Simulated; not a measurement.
# Simulated STM of Pt(111)-(2x2)-Sn, hcp site, part 2 of 3

What would an STM show on Pt(111)-(2x2)-Sn, hcp site at several biases?

Plane-wave DFT, PBE-D3(BJ), built-in PAW (the session's first sound run).

So far, work function, upper face (eV): step 2 (relaxation) 4.26.

### Step 3. Images and spectra

This step: plane-wave DFT, PBE-D3(BJ), built-in PAW; Tersoff-Hamann images.

In the Tersoff-Hamann model the current follows the density of the states between the Fermi level and the bias, at the tip's place. That density is a faint tail, so the mesh is dense, empty bands are added and converged tightly, and narrow windows give the spectrum.

The input, input.yaml:

```yaml
crystal:
  lattice:
    - [5.5437171645, 0.0, 0.0]
    - [2.7718585823, 4.8009998959, 0.0]
    - [0.0, 0.0, 26.0926661593]
  atoms:
    - { symbol: Pt, position: [0.0, 0.0, 0.325762034] }
    - { symbol: Pt, position: [0.0, 0.5, 0.325762034] }
    - { symbol: Pt, position: [0.5, 0.0, 0.325762034] }
    - { symbol: Pt, position: [0.5, 0.5, 0.325762034] }
    - { symbol: Pt, position: [0.1666666667, 0.1666666667, 0.4124995502] }
    - { symbol: Pt, position: [0.1666666667, 0.6666666667, 0.4124995502] }
    - { symbol: Pt, position: [0.6666666667, 0.1666666667, 0.4124995502] }
    - { symbol: Pt, position: [0.6666666667, 0.6666666667, 0.4124995502] }
    - { symbol: Pt, position: [0.3333333333, 0.3333333333, 0.5001069873] }
    - { symbol: Pt, position: [0.3335301431, 0.8332349285, 0.4997162332] }
    - { symbol: Pt, position: [0.8332349285, 0.3335301431, 0.4997162332] }
    - { symbol: Pt, position: [0.8332349285, 0.8332349285, 0.4997162332] }
    - { symbol: Pt, position: [0.0, 0.0, 0.5877267459] }
    - { symbol: Pt, position: [-0.0065429996, 0.5032714998, 0.5899451652] }
    - { symbol: Pt, position: [0.5032714998, -0.0065429996, 0.5899451652] }
    - { symbol: Pt, position: [0.5032714998, 0.5032714998, 0.5899451652] }
    - { symbol: Sn, position: [0.3333333333, 0.3333333333, 0.6704935543] }
kpoints:
  mp_grid: { grid: [12, 12, 1] }
hamiltonian:
  xc: pbe
  dispersion: d3bj
scf:
  occupations: { method: fermi_dirac, width: 0.05 }
  convergence: { dr2_threshold: 1.0e-09 }
  n_extra_bands: 33
efield:
  axis: 3
  dipole_correction: true
  ramp_position: 0.97
  ramp_width: 0.06
output:
  band_densities:
    - { e_range: [-0.2, 0] }
    - { e_range: [-0.7, 0] }
    - { e_range: [-1.5, 0] }
    - { e_range: [0, 0.2] }
    - { e_range: [0, 0.7] }
    - { e_range: [0, 1.5] }
    - { e_range: [-2.0, -1.8] }
    - { e_range: [-1.8, -1.6] }
    - { e_range: [-1.6, -1.4] }
    - { e_range: [-1.4, -1.2] }
    - { e_range: [-1.2, -1.0] }
    - { e_range: [-1.0, -0.8] }
    - { e_range: [-0.8, -0.6] }
    - { e_range: [-0.6, -0.4] }
    - { e_range: [-0.4, -0.2] }
    - { e_range: [0.2, 0.4] }
    - { e_range: [0.4, 0.6] }
    - { e_range: [0.6, 0.8] }
    - { e_range: [0.8, 1.0] }
    - { e_range: [1.0, 1.2] }
    - { e_range: [1.2, 1.4] }
    - { e_range: [1.4, 1.6] }
    - { e_range: [1.6, 1.8] }
    - { e_range: [1.8, 2.0] }
  band_residual_tolerance: 0.0001
  dos: { projected: true, e_range: [-5, 4] }
  write_potential: true
  write_density: true
  volumetric_format: npy
```

On the command line:

```console
> dft run input.yaml --threads 8 --pin off --max-ram 12288MiB --backend cpu --events-out ev --progress --plain --runs-dir out
```

Numbers of over 12 decimals in the logs are rounded to 6 here.

The log of the run:

```text
[...]
Crystal: 17 atoms, lattice volume = 694.466 Å³
Basis set: ecut = 420 eV, 13611 PW (Γ)
Bands: 184, of which v1, the nominal top of the filled ones, is band 151 counted from 1 (150 counted from 0)
Symmetry: 6 space group operations
[...]
k-points: 19 of 144 (time reversal used)
[...]
SCF iter   1: F=—  HF=-206399.260522 eV  |F-HF|=—  |Δ(HF+E_count)|=         —  Δρ=5.98e-3  dr2=1.74e0  ethr=1.77e-3  p=0.205 e·Å  D=5.34e-2 V/Å  ΔV_dip=-1.39 eV  dr2_dipole=1.19e-1  V_vac-E_F(+/−)=3.90/5.29 eV  ⟨swp⟩=7.9  Hψ=14435  notcnv=0  defer=293
[...]
SCF iter  15: F=-206399.221947 eV  HF=-206399.221947 eV  |F-HF|=8.73e-11  |Δ(HF+E_count)|=  2.91e-11  Δρ=1.39e-7  dr2=4.56e-10  ethr=1.00e-12  p=0.204 e·Å  D=5.32e-2 V/Å  ΔV_dip=-1.39 eV  dr2_dipole=9.97e-12  V_vac-E_F(+/−)=4.29/5.68 eV  ⟨swp⟩=17.6  Hψ=12422  notcnv=0
SCF 1 converged in 15 iterations: F = -206399.221947 eV  dr2 = 4.56e-10
[...]
SCF converged after 15 iterations
Free energy (F): -206399.221947 eV
[...]
Internal energy: -206398.976909 eV  (E = F + TS)
E sigma→0 (E₀):  -206399.099428 eV
Entropy (-TS):   -0.245038 eV (-14.414 meV/atom)
Fermi energy:    5.451258 eV
Dipole field:    D = 0.053249 V/Å  (p = 0.204362 e·Å, saw-weighted, corrected)
Work function:   Φ+ = 4.2872 eV   Φ− = 5.6766 eV
[...]
--- Band table (eV; the first three rows and the last of 19) ---
  k-point 0: bands = [... 147 lower, 5.7741, 5.7927, 5.8733, 5.9245, 5.9245, 6.0445, 6.0494, 6.0494, ... 29 higher]
  k-point 1: bands = [... 147 lower, 5.7005, 5.7328, 5.7474, 5.8395, 5.8425, 5.8603, 5.8892, 5.9713, ... 29 higher]
  k-point 2: bands = [... 147 lower, 5.5031, 5.5164, 5.5410, 5.6346, 5.7165, 5.7400, 5.7743, 5.7880, ... 29 higher]
  k-point 18: bands = [... 147 lower, 5.0226, 5.0268, 5.0447, 5.0570, 5.1362, 5.1732, 5.1769, 5.1888, ... 29 higher]
--- Band densities, each state counted as filled ---
  window                                       electrons  max residual (eV)  cut levels
  e_range: [-0.2, 0]                            6.319444             3.8e-6           0
  e_range: [-0.7, 0]                           18.902778             3.8e-6           0
  e_range: [-1.5, 0]                           39.041667             3.8e-6           0
  e_range: [0, 0.2]                             4.666667             5.9e-6           0
  e_range: [0, 0.7]                            10.652778             4.9e-5           0
  e_range: [0, 1.5]                            15.416667             4.9e-5           0
  e_range: [-2, -1.8]                           4.472222             1.2e-6           0
  e_range: [-1.8, -1.6]                         4.291667             1.3e-6           0
  e_range: [-1.6, -1.4]                         5.041667             1.3e-6           0
  e_range: [-1.4, -1.2]                         5.930556             1.4e-6           0
  e_range: [-1.2, -1]                           5.305556             1.2e-6           0
  e_range: [-1, -0.8]                           4.361111             1.2e-6           0
  e_range: [-0.8, -0.6]                         4.222222             1.1e-6           0
  e_range: [-0.6, -0.4]                         5.236111             1.2e-6           0
  e_range: [-0.4, -0.2]                         5.055556             1.6e-6           0
  e_range: [0.2, 0.4]                           3.666667             8.5e-6           0
  e_range: [0.4, 0.6]                           1.444444             4.9e-5           0
  e_range: [0.6, 0.8]                           1.375000             2.6e-5           0
  e_range: [0.8, 1]                             0.694444             1.2e-5           0
  e_range: [1, 1.2]                             1.166667             1.4e-5           0
  e_range: [1.2, 1.4]                           2.125000             1.6e-5           0
  e_range: [1.4, 1.6]                           0.777778             1.1e-5           0
  e_range: [1.6, 1.8]                           1.236111             3.3e-5           0
  e_range: [1.8, 2]                             0.902778             3.2e-5           0
```

It took 63 s on 8 threads of Arm Neoverse V2, shared host; peak memory 5.7 GiB; 8.1 min of CPU time.

Numbers from this step:

| Quantity | Value |
| --- | --- |
| energy at zero smearing | -206399.0994 eV |
| work function, upper face | 4.287 eV |
| work function, lower face | 5.677 eV |
| dipole along the normal | 0.2044 e·Å |
| decay constant at -0.2 V | 1.093 Å⁻¹ |
| decay constant at -0.7 V | 1.144 Å⁻¹ |
| decay constant at -1.5 V | 1.197 Å⁻¹ |
| decay constant at +0.2 V | 1.192 Å⁻¹ |
| decay constant at +0.7 V | 1.073 Å⁻¹ |
| decay constant at +1.5 V | 1.001 Å⁻¹ |
| step between the vacuum levels | -1.389 eV |

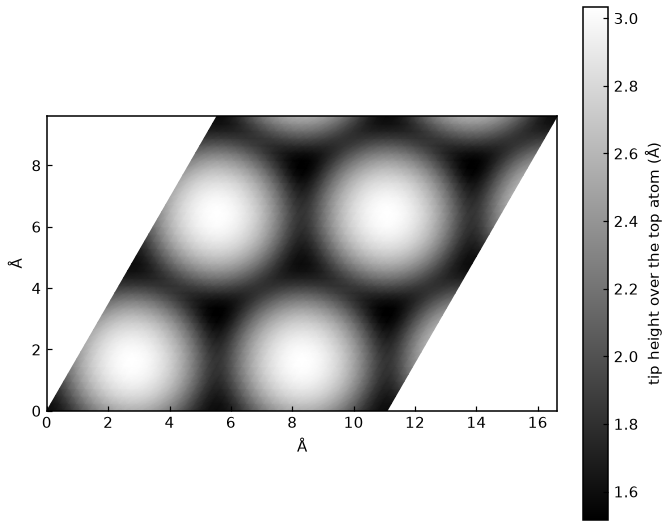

Tip height over the top atom over a1 and a2. Constant current at the density 3.272e-04 e/Å^3, sample bias +0.7 V. The cell is repeated, with its origin at the lower left corner.

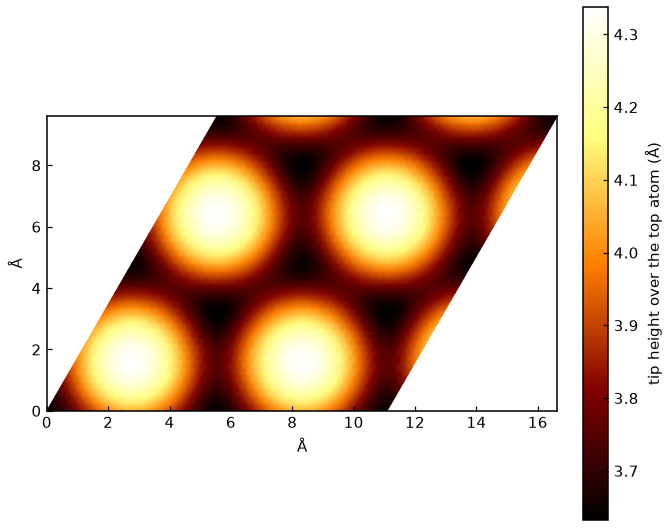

Tip height over the top atom over a1 and a2. Constant current at the density 1.404e-05 e/Å^3, sample bias +0.7 V. The cell is repeated, with its origin at the lower left corner.

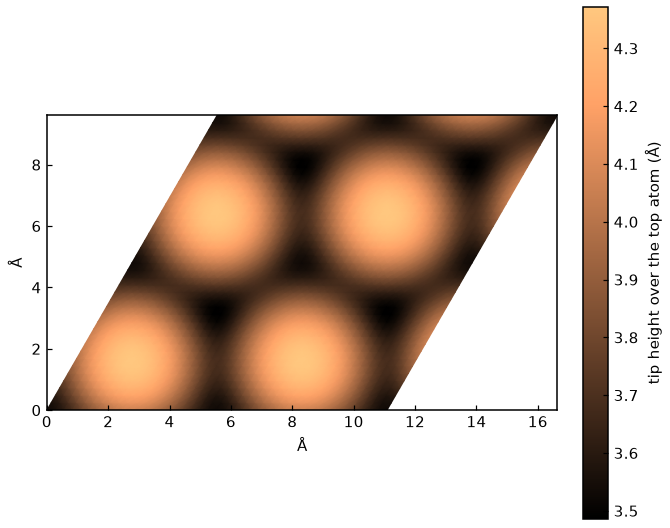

Tip height over the top atom over a1 and a2. Constant current at the density 3.064e-06 e/Å^3, sample bias -0.2 V. The cell is repeated, with its origin at the lower left corner.

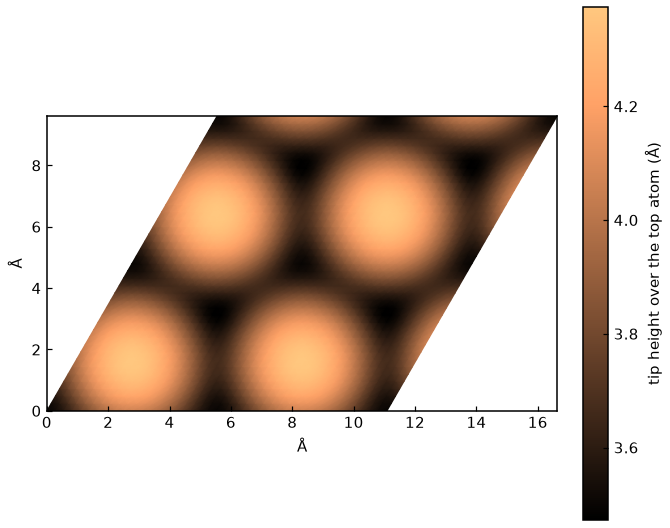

Tip height over the top atom over a1 and a2. Constant current at the density 2.059e-05 e/Å^3, sample bias -1.5 V. The cell is repeated, with its origin at the lower left corner.

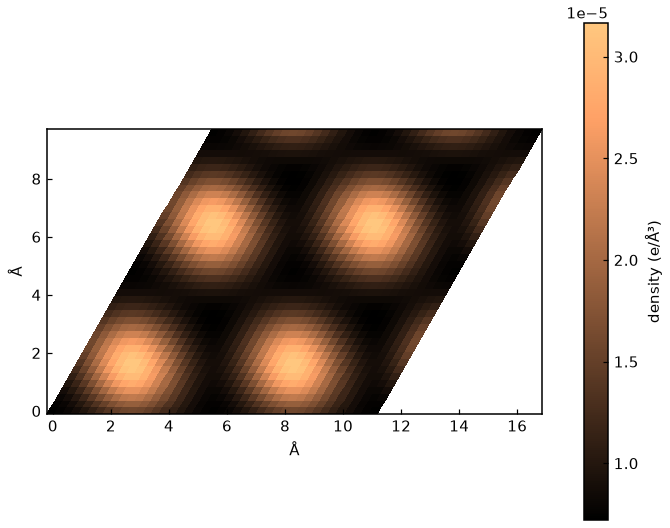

Density over a1 and a2. Constant height 4 Å over the top atom, sample bias +0.7 V. The cell is repeated, with its origin at the lower left corner.

Local density of states 4 A over the top atom against energy, zero at the Fermi level; values in e/(Å³ eV):

| energy (eV) | mean over the cell | over Sn (atom 17) | over Pt (atom 13) |
| --- | --- | --- | --- |
| -1.90 | 7.0e-6 | 2.4e-5 | 1.1e-6 |
| -1.70 | 7.1e-6 | 2.0e-5 | 2.7e-6 |
| -1.50 | 7.3e-6 | 2.0e-5 | 2.9e-6 |
| -1.30 | 1.6e-5 | 4.5e-5 | 5.7e-6 |
| -1.10 | 1.6e-5 | 4.5e-5 | 5.8e-6 |
| -0.90 | 1.1e-5 | 3.0e-5 | 3.6e-6 |
| -0.70 | 1.6e-5 | 4.5e-5 | 5.5e-6 |
| -0.50 | 9.8e-6 | 2.5e-5 | 3.9e-6 |
| -0.30 | 1.4e-5 | 4.0e-5 | 6.2e-6 |
| -0.10 | 1.5e-5 | 3.9e-5 | 6.9e-6 |
| 0.10 | 7.4e-6 | 2.0e-5 | 2.8e-6 |
| 0.30 | 3.2e-5 | 7.4e-5 | 1.6e-5 |
| 0.50 | 1.5e-5 | 3.1e-5 | 1.0e-5 |
| 0.70 | 1.9e-5 | 4.0e-5 | 9.6e-6 |
| 0.90 | 3.4e-5 | 6.8e-5 | 2.2e-5 |
| 1.10 | 6.2e-5 | 1.3e-4 | 3.7e-5 |
| 1.30 | 7.2e-5 | 1.3e-4 | 4.2e-5 |
| 1.50 | 2.9e-5 | 4.3e-5 | 2.8e-5 |
| 1.70 | 3.4e-5 | 3.2e-5 | 2.5e-5 |
| 1.90 | 6.2e-5 | 1.2e-4 | 3.6e-5 |

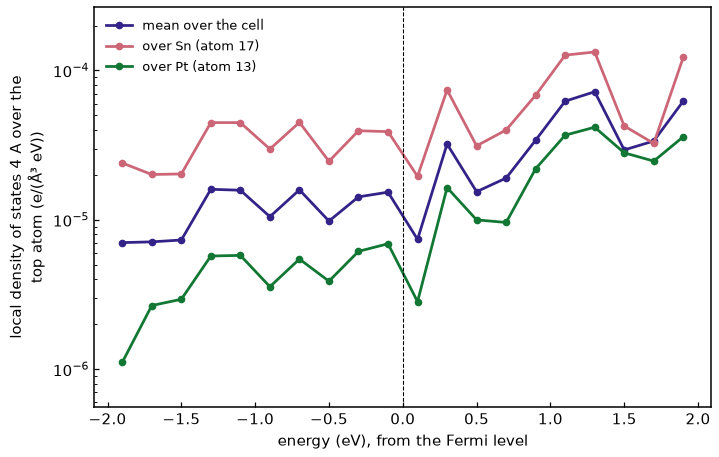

Local density of states 4 A over the top atom, plotted against energy.

States from 0 to 0.7 eV. Table of planar mean of the window's density by height over the top atom:

| height over the top atom (Å) | planar mean of the window's density (e/Å³) |
| --- | --- |
| 1.50 | 0.00218 |
| 1.75 | 0.00141 |
| 2.00 | 8.8e-4 |
| 2.25 | 5.4e-4 |
| 2.50 | 3.3e-4 |
| 2.75 | 2.0e-4 |
| 3.00 | 1.2e-4 |
| 3.25 | 6.9e-5 |
| 3.50 | 4.1e-5 |
| 3.75 | 2.4e-5 |
| 4.00 | 1.4e-5 |
| 4.25 | 8.2e-6 |
| 4.50 | 4.8e-6 |
| 4.75 | 2.8e-6 |
| 5.00 | 1.6e-6 |
| 5.25 | 9.4e-7 |
| 5.50 | 5.4e-7 |
| 5.75 | 3.2e-7 |
| 6.00 | 1.8e-7 |
| 6.25 | 1.1e-7 |
| 6.50 | 6.3e-8 |
| 6.75 | 3.7e-8 |
| 7.00 | 2.1e-8 |

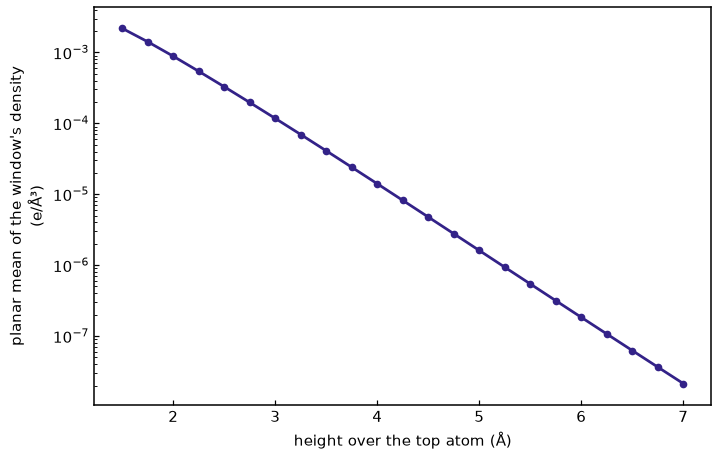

Planar mean of the window's density, plotted against height over the top atom.

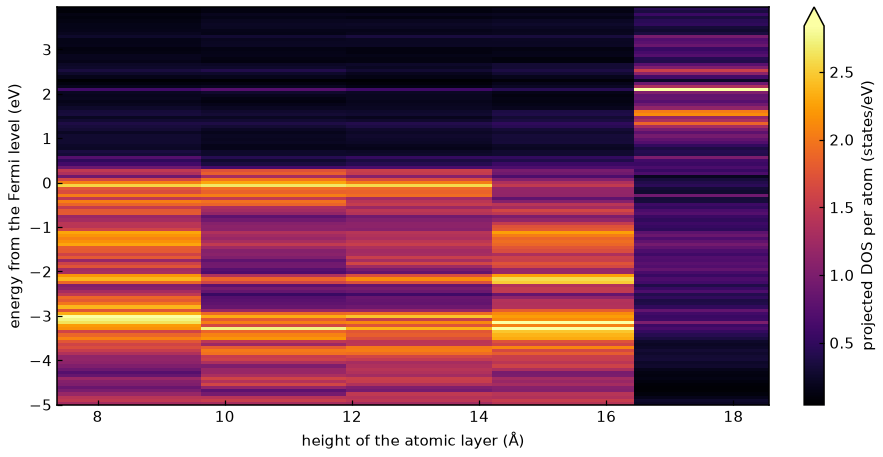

Projected DOS per atom over height of the atomic layer and energy from the Fermi level. Layers: Pt4 Pt4 Pt4 Pt4 Sn from below.

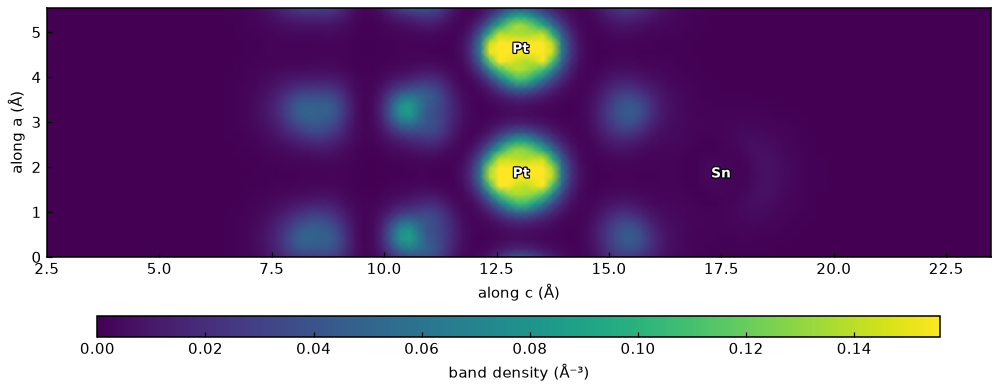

Band density in the ca plane at fractional y = 0.333, with atoms of Pt and Sn within 0.2 Å of it. The far vacuum is left out of the map.

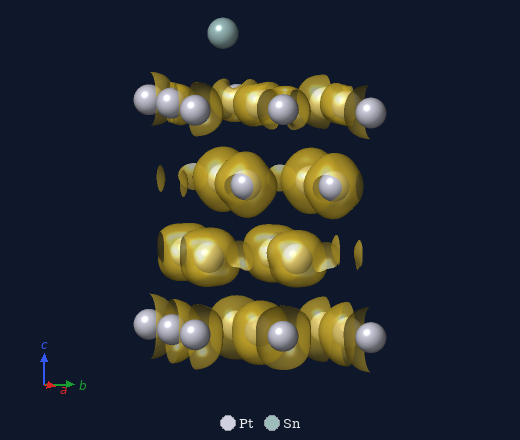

Surface of band density = 0.041 Å⁻³, which holds about 70 % of the integral of its size.

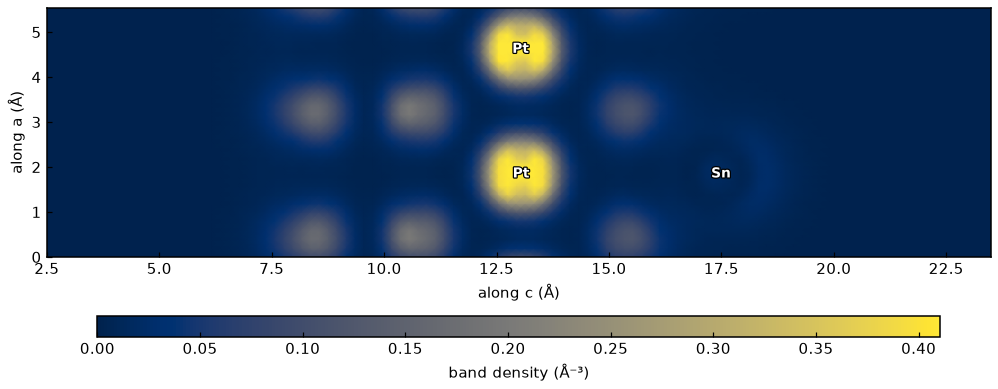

Band density in the ca plane at fractional y = 0.333, with atoms of Pt and Sn within 0.2 Å of it. The far vacuum is left out of the map.

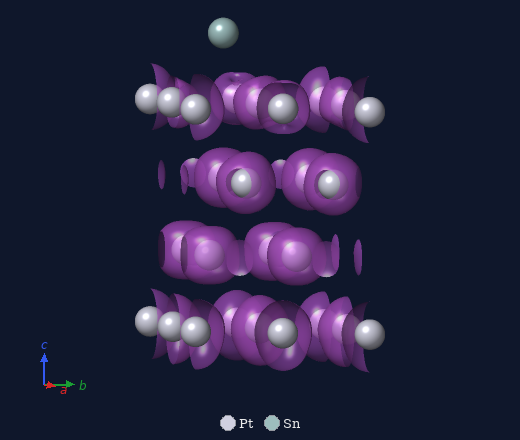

Surface of band density = 0.11 Å⁻³, which holds about 70 % of the integral of its size.

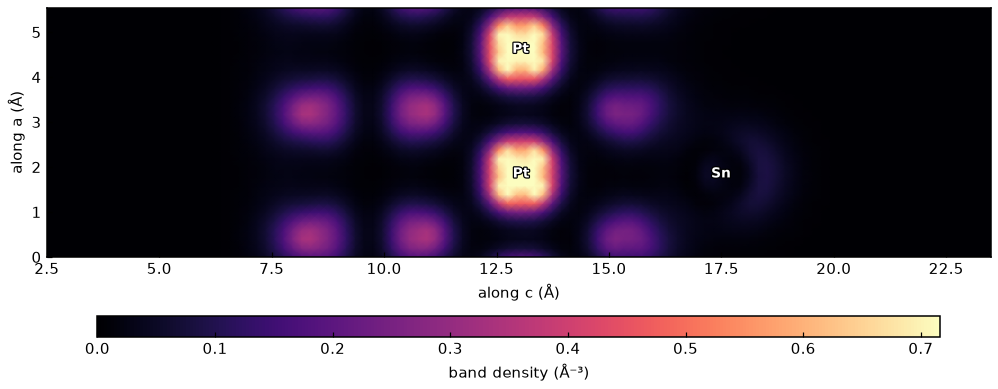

Band density in the ca plane at fractional y = 0.333, with atoms of Pt and Sn within 0.2 Å of it. The far vacuum is left out of the map.

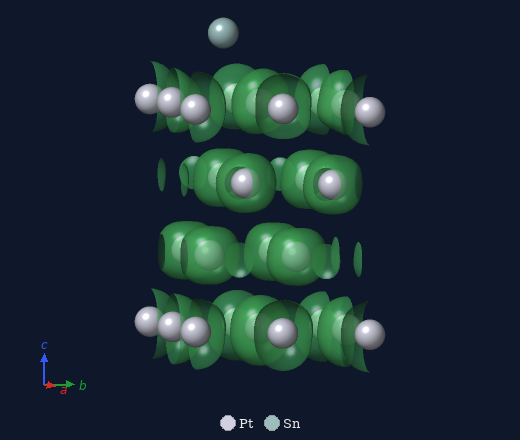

Surface of band density = 0.19 Å⁻³, which holds about 70 % of the integral of its size.

By hand: a state at energy E under a flat barrier decays with κ = 0.512 √(barrier in eV) Å⁻¹. For the window at +0.2 V the mean barrier is 4.29 − (+0.10) = 4.19 eV, so κ = 1.05 Å⁻¹ for states at the zone centre; the fit gives 1.19 Å⁻¹. It is larger, as for states with momentum along the surface, which decay faster.

Over the biases and setpoints the corrugation runs from 0.63 to 1.5 Å.

(Part 2 of 3 ends here.)

[Logs are printed without paths, hosts, clocks, repeated set-up lines and the standing remarks that a program may print on its own settings, such as how far it seeks lower states.]

[Hosts, paths, dates, database ids (printed as entryN), source tags and the programs' standing remarks are cut or masked in the printed files.]
